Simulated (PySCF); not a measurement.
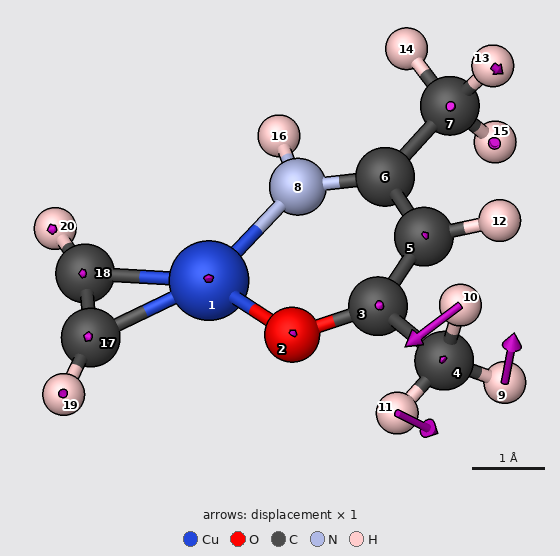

A relaxation of C7H10CuNO. The starting structure is drawn; purple arrows show the displacements, at their true length. The two geometries are superimposed by the best rigid fit.

A ball-and-stick model, seen from a free direction.

The start comes from GFN2-xTB. Its atoms were then displaced at random by about 0.03 Å.

The calculation used PySCF 2.14.0, density-fitted response routines, PBE0-D3(BJ)/def2-SVP geometry optimisation, gas phase. 

> What happened in the run?

Over 22 geometry steps the energy falls by 113.8 kJ/mol. H10 moves most after the best rigid fit: 1.01 Å. Largest moves by element: H 1.01 Å, C 0.13 Å, Cu 0.12 Å, O 0.09 Å, N 0.05 Å. Some distances before and after: C3–C4 1.673 → 1.507 Å, Cu1–C17 1.828 → 1.953 Å, Cu1–O2 1.813 → 1.929 Å, Cu1–C5 3.099 → 3.187 Å. Bond angles that change, for instance: H9–C4–H11 118.7° → 109.3°, C3–C4–H9 104.2° → 113.2°, N8–Cu1–C18 110.1° → 116.4°. Among other motions, torsion angles change about C3–C4 by about 55°.

Timing: the PBE0-D3(BJ)/def2-SVP geometry optimisation behind this (20 atoms in its input) needed 3.9 min on 2 threads of Intel Xeon 6975P-C, with a peak memory of 1.2 GiB. The host was shared with other jobs, which can slow a run.
